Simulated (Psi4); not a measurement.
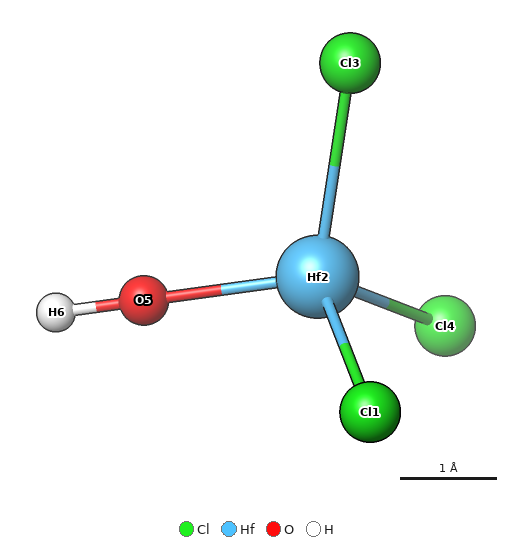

Figure 1. The structure as given in the input (ball-and-stick view, seen at a tilt; atoms are numbered from 1 in the order of the input). Sticks mark near contacts. Bond lengths as drawn: Cl–Hf 2.34 Å, Hf–O 1.88 Å and H–O 0.95 Å.

# Single-point calculation of HfHCl$_{3}$O (charge +1)

- system: HfHCl$_{3}$O, charge +1, multiplicity 2
- method: wB97X-V/def2-SVP, UKS, core potentials def2 (Psi4 1.11)

The geometry is that of the parent species in another charge or spin state. The geometry comes from this level: PBE0-D4/def2-TZVP.

Input (cl3hhfo.py):
```python
import psi4

psi4.set_memory('2200 MB')
psi4.set_num_threads(1)
psi4.core.set_output_file('run.log', False)

with open('cl3hhfo.xyz') as f:
    atoms = ''.join(f.readlines()[2:])
mol = psi4.geometry('1 2\n' + atoms + 'symmetry c1\nno_reorient\nno_com')

options = {'basis': 'def2-SVP', 'reference': 'uks', 'puream': True, 'e_convergence': 1e-09, 'd_convergence': 1e-08, 'scf_type': 'pk', 'dft_radial_points': 99, 'dft_spherical_points': 590, 'maxiter': 100}
psi4.set_options(options)

E, wfn = psi4.energy("wb97x-v", molecule=mol, return_wfn=True)
print(f'wb97x-v energy: {E:.10f} Eh')
```

File cl3hhfo.xyz:
```
6
Cl3HHfO
Cl     0.876760    -0.101050    -2.336560
Hf    -0.022850    -0.350510    -0.194310
Cl    -2.262380    -0.999350    -0.349730
Cl     1.185990    -1.965090     0.985740
O      0.084060     1.291990     0.717110
H      0.138420     2.124020     1.177740
```

Machine: 1 thread of Intel Xeon (Granite Rapids), 32 GiB of memory available, shared host.

Launched with:
```bash
python cl3hhfo.py
```

What the program printed:
```
=> Loading Basis Set <=

    Name: DEF2-SVP
    Role: ORBITAL
    Keyword: BASIS

    !!!  WARNING: ECP capability is in beta. Please check occupations closely.  !!!

         ---------------------------------------------------------
                                   SCF
                              UKS Reference
                        1 Threads,   2098 MiB Core
         ---------------------------------------------------------

  ==> Geometry <==

    Molecular point group: c1
    Full point group: C1

    Geometry (in Angstrom), charge = 1, multiplicity = 2:

       Center              X                  Y                   Z               Mass
    ------------   -----------------  -----------------  -----------------  -----------------
         CL           0.876760000000    -0.101050000000    -2.336560000000    34.968852682000
         HF          -0.022850000000    -0.350510000000    -0.194310000000   179.946557000000
         CL          -2.262380000000    -0.999350000000    -0.349730000000    34.968852682000
         CL           1.185990000000    -1.965090000000     0.985740000000    34.968852682000
         O            0.084060000000     1.291990000000     0.717110000000    15.994914619570
         H            0.138420000000     2.124020000000     1.177740000000     1.007825032230

  Running in c1 symmetry.

  Rotational constants: A =      0.03594  B =      0.03593  C =      0.03300 [cm^-1]
  Rotational constants: A =   1077.32152  B =   1077.26357  C =    989.33935 [MHz]
  Nuclear repulsion =  361.304236897644159

  Charge       = 1
  Multiplicity = 2
  Electrons    = 71
  Nalpha       = 36
  Nbeta        = 35

  ==> Algorithm <==

  SCF Algorithm Type is PK.
  DIIS enabled.
  MOM disabled.
  Fractional occupation disabled.
  Guess Type is SAD.
  Energy threshold   = 1.00e-09
  Density threshold  = 1.00e-08
  Integral threshold = 1.00e-12

  ==> Primary Basis <==

  Basis Set: DEF2-SVP
    Blend: DEF2-SVP
    Number of shells: 45
    Number of basis functions: 105
    Number of Cartesian functions: 114
    Spherical Harmonics?: true
    Max angular momentum: 3

  Core potential: DEF2-SVP
    Number of shells: 4
    Number of ECP primitives: 10
    Number of ECP core electrons: 60
    Max angular momentum: 3

  ==> DFT Potential <==

   => LibXC <=

    Version 7.1.2

   => Composite Functional: WB97X-V <=

    wB97X-V Hyb-GGA Exchange-Correlation Functional

    Deriv               =              1
    GGA                 =           TRUE
    Meta                =          FALSE

    Exchange Hybrid     =           TRUE
    MP2 Hybrid          =          FALSE

   => Exchange-Correlation Functionals <=

    1.0000   wB97X-V range-separated functional

   => Exact (HF) Exchange <=

    0.8330            HF,LR [omega = 0.3000]
    0.1670               HF

   => LibXC Density Thresholds  <==

    XC_HYB_GGA_XC_WB97X_V:  1.00E-14

   => VV10 Non-Local Parameters <=

    VV10 B              =     6.0000E+00
    VV10 C              =     1.0000E-02

   => Molecular Quadrature <=

    Radial Scheme          =       TREUTLER
    Pruning Scheme         =           NONE
    Nuclear Scheme         =       TREUTLER

    Blocking Scheme        =         OCTREE
    BS radius alpha        =              1
    Pruning alpha          =              1
    Radial Points          =             99
    Spherical Points       =            590
    Total Points           =         334597
    Total Blocks           =           2564
    Max Points             =            256
    Max Functions          =             97
    Weights Tolerance      =       1.00E-15

  ==> Integral Setup <==

  Using in-core PK algorithm.
   Calculation information:
      Number of atoms:                   6
      Number of AO shells:              45
      Number of primitives:             90
      Number of atomic orbitals:       114
      Number of basis functions:       105

      Integral cutoff                 1.00e-12
      Number of threads:                 1

  Performing in-core PK
  Using 46462185 doubles for integral storage.
  We computed 390676 shell quartets total.
  Whereas there are 536130 unique shell quartets.

  Computing range-separated integrals for PK
  We computed 390676 wK shell quartets total.
  Whereas there are 536130 wK unique shell quartets.

  ==> DiskJK: Disk-Based J/K Matrices <==

    J tasked:                  Yes
    K tasked:                  Yes
    wK tasked:                 Yes
    Omega:               3.000E-01
    Memory [MiB]:              927
    Schwarz Cutoff:          1E-12

  Cached 50.0% of DFT collocation blocks in 0.322 [GiB].

  Minimum eigenvalue in the overlap matrix is 9.2969802208E-03.
  Reciprocal condition number of the overlap matrix is 2.2899517693E-03.
    Using symmetric orthogonalization.

  ==> Pre-Iterations <==

  SCF Guess: Superposition of Atomic Densities via on-the-fly atomic UHF (no occupation information).

   -------------------------
    Irrep   Nso     Nmo
   -------------------------
     A        105     105
   -------------------------
    Total     105     105
   -------------------------

  ==> Iterations <==

                        Total Energy        Delta E     RMS |[F,P]|

   @UKS iter SAD: -1503.13966651870032   -1.50314e+03   0.00000e+00
   @UKS iter   1: -1503.35966410929723   -2.19998e-01   6.39601e-03 ADIIS/DIIS
   @UKS iter   2: -1503.06110350005315    2.98561e-01   1.08455e-02 ADIIS/DIIS
   @UKS iter   3: -1503.57536417156075   -5.14261e-01   5.22885e-04 ADIIS/DIIS
   @UKS iter   4: -1503.57743686856952   -2.07270e-03   2.46003e-04 ADIIS/DIIS
   @UKS iter   5: -1503.57786309480502   -4.26226e-04   1.04213e-04 ADIIS/DIIS
   @UKS iter   6: -1503.57797773001562   -1.14635e-04   3.13019e-05 DIIS
   @UKS iter   7: -1503.57800847600220   -3.07460e-05   1.77640e-05 DIIS
   @UKS iter   8: -1503.57801945294682   -1.09769e-05   1.10680e-05 DIIS
   @UKS iter   9: -1503.57803054970577   -1.10968e-05   1.09517e-05 DIIS
   @UKS iter  10: -1503.57803801183422   -7.46213e-06   9.88926e-06 DIIS
   @UKS iter  11: -1503.57805401675341   -1.60049e-05   9.12855e-06 DIIS
   @UKS iter  12: -1503.57808361325192   -2.95965e-05   7.52582e-06 DIIS
   @UKS iter  13: -1503.57811422682357   -3.06136e-05   5.41900e-06 DIIS
   @UKS iter  14: -1503.57812812663929   -1.38998e-05   3.70934e-06 DIIS
   @UKS iter  15: -1503.57813742951203   -9.30287e-06   1.97745e-06 DIIS
   @UKS iter  16: -1503.57813958325960   -2.15375e-06   1.19566e-06 DIIS
   @UKS iter  17: -1503.57813975291242   -1.69653e-07   1.20747e-06 DIIS
   @UKS iter  18: -1503.57813989596684   -1.43054e-07   8.00684e-07 DIIS
   @UKS iter  19: -1503.57813990683394   -1.08671e-08   9.27337e-07 DIIS
   @UKS iter  20: -1503.57813997256221   -6.57283e-08   3.78580e-07 DIIS
   @UKS iter  21: -1503.57813998616484   -1.36026e-08   3.39157e-07 DIIS
   @UKS iter  22: -1503.57813999651125   -1.03464e-08   2.11590e-07 DIIS
   @UKS iter  23: -1503.57814000694998   -1.04387e-08   1.56537e-07 DIIS
   @UKS iter  24: -1503.57814001452198   -7.57200e-09   1.29614e-07 DIIS
   @UKS iter  25: -1503.57814001970610   -5.18412e-09   1.02670e-07 DIIS
   @UKS iter  26: -1503.57814002188093   -2.17483e-09   9.41594e-08 DIIS
   @UKS iter  27: -1503.57814002612440   -4.24347e-09   7.61832e-08 DIIS
   @UKS iter  28: -1503.57814003147769   -5.35329e-09   4.10302e-08 DIIS
   @UKS iter  29: -1503.57814003238855   -9.10859e-10   2.85373e-08 DIIS
   @UKS iter  30: -1503.57814003262683   -2.38288e-10   1.48850e-08 DIIS
   @UKS iter  31: -1503.57814003267686   -5.00222e-11   9.34107e-09 DIIS
  Energy and wave function converged.

  ==> Post-Iterations <==

   Electrons on quadrature grid:
      Nalpha   =   36.0000001707 ; deviation = 1.707e-07
      Nbeta    =   35.0000002603 ; deviation = 2.603e-07
      Ntotal   =   71.0000004311 ; deviation = 4.311e-07

   @Spin Contamination Metric:   2.109811195E-02
   @S^2 Expected:                7.500000000E-01
   @S^2 Observed:                7.710981120E-01
   @S   Expected:                5.000000000E-01
   @S   Observed:                5.000000000E-01

    Orbital Energies [Eh]
    ---------------------

    Alpha Occupied:

       1A   -101.731930     2A   -101.731889     3A   -101.731798
       4A    -19.435459     5A     -9.795964     6A     -9.795927
       7A     -9.795834     8A     -7.557175     9A     -7.557134
      10A     -7.557034    11A     -7.550848    12A     -7.550812
      13A     -7.550724    14A     -7.547776    15A     -7.547742
      16A     -7.547650    17A     -2.872796    18A     -1.716359
      19A     -1.709131    20A     -1.709123    21A     -1.285558
      22A     -1.173882    23A     -1.163213    24A     -1.163137
      25A     -0.831096    26A     -0.716401    27A     -0.703195
      28A     -0.703176    29A     -0.696682    30A     -0.696651
      31A     -0.670137    32A     -0.670117    33A     -0.667559
      34A     -0.667274    35A     -0.641136    36A     -0.641098

    Alpha Virtual:

      37A     -0.171873    38A     -0.171860    39A     -0.129999
      40A     -0.126992    41A     -0.126989    42A     -0.114006
      43A     -0.048244    44A     -0.043661    45A     -0.043653
      46A      0.033592    47A      0.071340    48A      0.078600
      49A      0.078609    50A      0.099331    51A      0.107539
      52A      0.107544    53A      0.377199    54A      0.377219
      55A      0.404642    56A      0.410020    57A      0.474393
      58A      0.488913    59A      0.488945    60A      0.533414
      61A      0.533442    62A      0.563417    63A      0.563452
      64A      0.578500    65A      0.590304    66A      0.642389
      67A      0.649020    68A      0.649066    69A      0.665445
      70A      0.665496    71A      0.690257    72A      0.715229
      73A      0.715252    74A      0.733034    75A      0.775838
      76A      0.797605    77A      0.797643    78A      0.883006
      79A      0.900174    80A      0.900190    81A      0.925717
      82A      0.925728    83A      0.956633    84A      1.001880
      85A      1.001900    86A      1.004143    87A      1.020829
      88A      1.061210    89A      1.061256    90A      1.088489
      91A      1.166101    92A      1.289514    93A      1.289585
      94A      1.434409    95A      1.532059    96A      1.532080
      97A      1.690943    98A      2.261062    99A      2.534875
     100A      2.534882   101A      2.914841   102A      2.914848
     103A      3.664173   104A     71.606275   105A    706.772695

    Beta Occupied:

       1A   -101.729476     2A   -101.729436     3A   -101.729348
       4A    -19.435470     5A     -9.793823     6A     -9.793785
       7A     -9.793696     8A     -7.549482     9A     -7.549444
      10A     -7.549354    11A     -7.549235    12A     -7.549199
      13A     -7.549114    14A     -7.546181    15A     -7.546148
      16A     -7.546059    17A     -2.874338    18A     -1.717349
      19A     -1.711855    20A     -1.711848    21A     -1.285601
      22A     -1.155418    23A     -1.141476    24A     -1.141425
      25A     -0.831124    26A     -0.711024    27A     -0.696382
      28A     -0.696338    29A     -0.675493    30A     -0.675457
      31A     -0.661314    32A     -0.638817    33A     -0.638778
      34A     -0.614976    35A     -0.614968

    Beta Virtual:

      36A     -0.441887    37A     -0.167389    38A     -0.167381
      39A     -0.129645    40A     -0.126067    41A     -0.126061
      42A     -0.113299    43A     -0.048188    44A     -0.042125
      45A     -0.042117    46A      0.035249    47A      0.071588
      48A      0.080167    49A      0.080177    50A      0.099817
      51A      0.110318    52A      0.110320    53A      0.381317
      54A      0.381336    55A      0.404770    56A      0.423321
      57A      0.480879    58A      0.493440    59A      0.493468
      60A      0.536828    61A      0.536854    62A      0.574727
      63A      0.574757    64A      0.584426    65A      0.590914
      66A      0.665228    67A      0.670158    68A      0.670195
      69A      0.684376    70A      0.684411    71A      0.704795
      72A      0.729814    73A      0.729827    74A      0.738729
      75A      0.795030    76A      0.802977    77A      0.803010
      78A      0.886059    79A      0.905804    80A      0.905820
      81A      0.928195    82A      0.928207    83A      0.959160
      84A      1.010347    85A      1.010363    86A      1.014009
      87A      1.020772    88A      1.066037    89A      1.066085
      90A      1.089945    91A      1.166819    92A      1.293322
      93A      1.293388    94A      1.438618    95A      1.532458
      96A      1.532480    97A      1.691152    98A      2.261035
      99A      2.534828   100A      2.534835   101A      2.914806
     102A      2.914814   103A      3.664141   104A     71.605968
     105A    706.771851

    Final Occupation by Irrep:
              A
    DOCC [    35 ]
    SOCC [     1 ]
    NA   [    36 ]
    NB   [    35 ]

  @UKS Final Energy: -1503.57814003267686

   => Energetics <=

    Nuclear Repulsion Energy =            361.3042368976441594
    One-Electron Energy =               -2794.5558254491543266
    Two-Electron Energy =                1003.2794236466952498
    DFT Exchange-Correlation Energy =     -73.8928066885788013
    Empirical Dispersion Energy =           0.0000000000000000
    VV10 Nonlocal Energy =                  0.2868315607169322
    Total Energy =                      -1503.5781400326768562

  UHF NO Occupations:
  HONO-2 :   34  A 1.9949539
  HONO-1 :   35  A 1.9949428
  HONO-0 :   36  A 1.0000000
  LUNO+0 :   37  A 0.0050572
  LUNO+1 :   38  A 0.0050461
  LUNO+2 :   39  A 0.0001155
  LUNO+3 :   40  A 0.0001153

Computation Completed

Properties will be evaluated at   0.000000,   0.000000,   0.000000 [a0]

Properties computed using the SCF density matrix

 Multipole Moments:

 ------------------------------------------------------------------------------------
     Multipole            Electronic (a.u.)      Nuclear  (a.u.)        Total (a.u.)
 ------------------------------------------------------------------------------------

 L = 1.  Multiply by 2.5417464519 to convert [e a0] to [Debye]
 Dipole X            :          5.3699210           -5.3989664           -0.0290454
 Dipole Y            :         82.4374154          -82.8824619           -0.4450465
 Dipole Z            :         45.7244710          -45.9703281           -0.2458571
 Magnitude           :                                                    0.5092698

 ------------------------------------------------------------------------------------

	total time  =        195 seconds =       3.25 minutes
```

Standard output:
```
wb97x-v energy: -1503.5781400327 Eh
```

Key numbers:

| quantity | value |
| --- | --- |
| outcome | converged |
| total energy | −1503.578140 hartree |
| basis functions | 105 |
| ⟨S²⟩ | 0.771 |
| wall time | 3.3 min |
| peak memory | 0.92 GiB |
